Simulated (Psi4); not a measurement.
# Run report: CH2N, polarizability calculation

- system: CH2N, multiplicity 2, SMILES [CH]=N
- method: wB97X-D/6-31G*, UKS (Psi4 1.11)

The geometry comes from this level: GFN2-xTB.

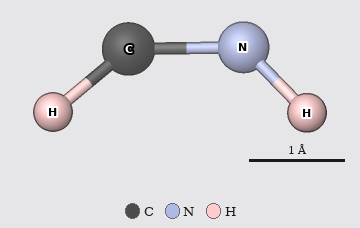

Figure 1. The input geometry (ball-and-stick view, seen at a tilt).

**Input (job.in)**
```
memory 1600 mb

molecule {
  0 2
  C      0.385180    -0.232320     0.515520
  N      0.247250     0.607200    -0.344340
  H     -0.141410    -1.107130     0.869550
  H     -0.491010     0.732250    -1.040720
  symmetry c1
}

set basis 6-31G*
set reference uks
set puream true
set scf_type pk
set dft_radial_points 99
set dft_spherical_points 590
set maxiter 150

E = properties("wb97x-d", properties=['dipole_polarizabilities'])
```

Hardware: 1 thread of Intel Xeon @ 2.50GHz (Skylake/Cascade Lake), 189 GiB of memory available, shared host.

Run as:
```bash
psi4 -n 1 job.in job.out
```

**Output**
```
Psi4 1.11 release

   => Loading Basis Set <=

    Name: 6-31G*
    Role: ORBITAL
    Keyword: BASIS

   => WB97X-D: Empirical Dispersion <=

    Chai and Head-Gordon Dispersion Correction

        s6 =       1.000000

         ---------------------------------------------------------
                                   SCF
                              UKS Reference
                        1 Threads,   1525 MiB Core
         ---------------------------------------------------------

  ==> Geometry <==

    Molecular point group: c1
    Full point group: C1

    Geometry (in Angstrom), charge = 0, multiplicity = 2:

       Center              X                  Y                   Z               Mass
    ------------   -----------------  -----------------  -----------------  -----------------
         C            0.119391617831    -0.422800232943     0.472980158299    12.000000000000
         N           -0.018538382169     0.416719767057    -0.386879841701    14.003074004430
         H           -0.407198382169    -1.297610232943     0.827010158299     1.007825032230
         H           -0.756798382169     0.541769767057    -1.083259841701     1.007825032230

  Running in c1 symmetry.

  Rotational constants: A =     15.93219  B =      1.28840  C =      1.19201 [cm^-1]
  Rotational constants: A = 477634.94588  B =  38625.37377  C =  35735.61618 [MHz]
  Nuclear repulsion =   28.430504318920644

  Charge       = 0
  Multiplicity = 2
  Electrons    = 15
  Nalpha       = 8
  Nbeta        = 7

  ==> Algorithm <==

  SCF Algorithm Type is PK.
  DIIS enabled.
  MOM disabled.
  Fractional occupation disabled.
  Guess Type is SAD.
  Energy threshold   = 1.00e-06
  Density threshold  = 1.00e-06
  Integral threshold = 1.00e-12

  ==> Primary Basis <==

  Basis Set: 6-31G*
    Blend: 6-31G*
    Number of shells: 16
    Number of basis functions: 32
    Number of Cartesian functions: 34
    Spherical Harmonics?: true
    Max angular momentum: 2

  ==> DFT Potential <==

   => LibXC <=

    Version 7.1.2

   => Composite Functional: WB97X-D <=

    wB97X-D Hyb-GGA Exchange-Correlation Functional

    Deriv               =              1
    GGA                 =           TRUE
    Meta                =          FALSE

    Exchange Hybrid     =           TRUE
    MP2 Hybrid          =          FALSE

   => Exchange-Correlation Functionals <=

    1.0000   wB97X-D range-separated functional

   => Exact (HF) Exchange <=

    0.7780            HF,LR [omega = 0.2000]
    0.2220               HF

   => LibXC Density Thresholds  <==

    XC_HYB_GGA_XC_WB97X_D:  1.00E-14

   => Molecular Quadrature <=

    Radial Scheme          =       TREUTLER
    Pruning Scheme         =           NONE
    Nuclear Scheme         =       TREUTLER

    Blocking Scheme        =         OCTREE
    BS radius alpha        =              1
    Pruning alpha          =              1
    Radial Points          =             99
    Spherical Points       =            590
    Total Points           =         222478
    Total Blocks           =           1666
    Max Points             =            256
    Max Functions          =             32
    Weights Tolerance      =       1.00E-15

  ==> Integral Setup <==

  Using in-core PK algorithm.
   Calculation information:
      Number of atoms:                   4
      Number of AO shells:              16
      Number of primitives:             38
      Number of atomic orbitals:        34
      Number of basis functions:        32

      Integral cutoff                 1.00e-12
      Number of threads:                 1

  Performing in-core PK
  Using 418968 doubles for integral storage.
  We computed 9316 shell quartets total.
  Whereas there are 9316 unique shell quartets.

  Computing range-separated integrals for PK
  We computed 9316 wK shell quartets total.
  Whereas there are 9316 wK unique shell quartets.

  ==> DiskJK: Disk-Based J/K Matrices <==

    J tasked:                  Yes
    K tasked:                  Yes
    wK tasked:                 Yes
    Omega:               2.000E-01
    Memory [MiB]:              942
    Schwarz Cutoff:          1E-12

  Cached 100.0% of DFT collocation blocks in 0.197 [GiB].

  Minimum eigenvalue in the overlap matrix is 8.8081861941E-03.
  Reciprocal condition number of the overlap matrix is 2.2923267134E-03.
    Using symmetric orthogonalization.

  ==> Pre-Iterations <==

  SCF Guess: Superposition of Atomic Densities via on-the-fly atomic UHF (no occupation information).

   -------------------------
    Irrep   Nso     Nmo
   -------------------------
     A         32      32
   -------------------------
    Total      32      32
   -------------------------

  ==> Iterations <==

                        Total Energy        Delta E     RMS |[F,P]|

   @UKS iter SAD:   -93.34352175106459   -9.33435e+01   0.00000e+00
   @UKS iter   1:   -93.83309611965588   -4.89574e-01   1.28492e-02 DIIS/ADIIS
   @UKS iter   2:   -93.84025793191167   -7.16181e-03   1.28626e-02 DIIS/ADIIS
   @UKS iter   3:   -93.91099201786872   -7.07341e-02   2.67838e-03 DIIS/ADIIS
   @UKS iter   4:   -93.91448269507269   -3.49068e-03   3.49163e-04 DIIS/ADIIS
   @UKS iter   5:   -93.91465957738625   -1.76882e-04   1.15317e-04 DIIS/ADIIS
   @UKS iter   6:   -93.91470201314272   -4.24358e-05   6.25069e-05 DIIS
   @UKS iter   7:   -93.91471894599218   -1.69328e-05   2.53263e-05 DIIS
   @UKS iter   8:   -93.91472188122330   -2.93523e-06   8.93467e-06 DIIS
   @UKS iter   9:   -93.91472220527041   -3.24047e-07   3.42224e-06 DIIS
   @UKS iter  10:   -93.91472225439699   -4.91266e-08   1.14595e-06 DIIS
   @UKS iter  11:   -93.91472225930349   -4.90650e-09   2.79534e-07 DIIS
  Energy and wave function converged.

  ==> Post-Iterations <==

   Electrons on quadrature grid:
      Nalpha   =    8.0000000072 ; deviation = 7.156e-09
      Nbeta    =    7.0000000058 ; deviation = 5.843e-09
      Ntotal   =   15.0000000130 ; deviation = 1.300e-08

   @Spin Contamination Metric:   4.487964757E-03
   @S^2 Expected:                7.500000000E-01
   @S^2 Observed:                7.544879648E-01
   @S   Expected:                5.000000000E-01
   @S   Observed:                5.000000000E-01

    Orbital Energies [Eh]
    ---------------------

    Alpha Occupied:

       1A    -14.462286     2A    -10.342217     3A     -1.020267
       4A     -0.712998     5A     -0.620609     6A     -0.448230
       7A     -0.434590     8A     -0.263387

    Alpha Virtual:

       9A      0.079801    10A      0.187252    11A      0.237559
      12A      0.409968    13A      0.630640    14A      0.632884
      15A      0.697398    16A      0.742055    17A      0.809244
      18A      0.841062    19A      0.975225    20A      1.038211
      21A      1.131317    22A      1.372253    23A      1.566155
      24A      1.596790    25A      1.597740    26A      1.972850
      27A      2.000203    28A      2.155507    29A      2.371205
      30A      2.578949    31A      2.834437    32A      2.954259

    Beta Occupied:

       1A    -14.458603     2A    -10.331800     3A     -1.009464
       4A     -0.686443     5A     -0.601691     6A     -0.425507
       7A     -0.397691

    Beta Virtual:

       8A      0.031028     9A      0.098426    10A      0.198689
      11A      0.247172    12A      0.422000    13A      0.641427
      14A      0.668892    15A      0.713812    16A      0.752837
      17A      0.829084    18A      0.843248    19A      0.991258
      20A      1.056921    21A      1.142789    22A      1.379938
      23A      1.574846    24A      1.632847    25A      1.635631
      26A      2.007542    27A      2.026866    28A      2.186806
      29A      2.396293    30A      2.594729    31A      2.859798
      32A      2.973928

    Final Occupation by Irrep:
              A
    DOCC [     7 ]
    SOCC [     1 ]
    NA   [     8 ]
    NB   [     7 ]

  @UKS Final Energy:   -93.91472225930349

   => Energetics <=

    Nuclear Repulsion Energy =             28.4305043189206437
    One-Electron Energy =                -182.3935376179379091
    Two-Electron Energy =                  69.0007663814552217
    DFT Exchange-Correlation Energy =      -8.9522176270464726
    Empirical Dispersion Energy =          -0.0002377146949779
    VV10 Nonlocal Energy =                  0.0000000000000000
    Total Energy =                        -93.9147222593034883

  UHF NO Occupations:
  HONO-2 :    6  A 1.9990956
  HONO-1 :    7  A 1.9988529
  HONO-0 :    8  A 1.0000000
  LUNO+0 :    9  A 0.0011471
  LUNO+1 :   10  A 0.0009044
  LUNO+2 :   11  A 0.0001070
  LUNO+3 :   12  A 0.0000536

Computation Completed

Properties will be evaluated at   0.000000,   0.000000,   0.000000 [a0]

Properties computed using the WB97X-D density matrix

 Multipole Moments:

 ------------------------------------------------------------------------------------
     Multipole            Electronic (a.u.)      Nuclear  (a.u.)        Total (a.u.)
 ------------------------------------------------------------------------------------

 L = 1.  Multiply by 2.5417464519 to convert [e a0] to [Debye]
 Dipole X            :          0.3727374           -1.0911576           -0.7184202
 Dipole Y            :          0.3035797           -0.7097877           -0.4062080
 Dipole Z            :          0.0287645           -0.2391026           -0.2103381
 Magnitude           :                                                    0.8516893

 ------------------------------------------------------------------------------------

         ---------------------------------------------------------
                       CPSCF Linear Response Solver
         ---------------------------------------------------------

   ==> Requested Responses <==

    Dipole polarizabilities

   ==> Coupled-Perturbed UKS Solver <==

    Maxiter             =         100
    Convergence         =   1.000E-06
    Number of equations =           6
   -----------------------------------------------------
     Iter   Residual RMS      Max RMS  Remain  Time [s]
   -----------------------------------------------------
    Guess      2.396e+00    2.513e+00       3         4
        1      1.020e+00    1.214e+00       3         7
        2      3.289e-01    3.566e-01       3        10
        3      9.840e-02    1.108e-01       3        13
        4      4.649e-02    5.311e-02       3        17
        5      2.121e-02    2.545e-02       3        20
        6      9.079e-03    9.660e-03       3        23
        7      3.249e-03    3.665e-03       3        27
        8      1.013e-03    1.117e-03       3        30
        9      3.892e-04    4.352e-04       3        33
       10      1.520e-04    1.753e-04       3        36
       11      5.469e-05    6.085e-05       3        40
       12      2.412e-05    2.843e-05       3        43
       13      8.760e-06    1.030e-05       3        46
       14      2.224e-06    2.508e-06       3        49
       15      5.505e-07    6.091e-07       0        52
   -----------------------------------------------------

    Solver has converged.

   ==> Response Properties <==

    => Dipole polarizabilities <=

              X          Y          Z
    ----- ---------- ---------- ----------
      X     11.07882   -0.19000    2.69621
      Y     -0.19000   17.24481   -8.45835
      Z      2.69622   -8.45835   17.60798

	total time  =         66 seconds =       1.10 minutes

    Psi4 run time: 0:01:06.18
```

**Summary**

```tsv
quantity	value
outcome	converged
total energy	−93.914722 hartree
dispersion energy	−0.000238 hartree
basis functions	32
⟨S²⟩	0.754
dipole moment	2.16 D
wall time	69 s
peak memory	0.42 GiB
```
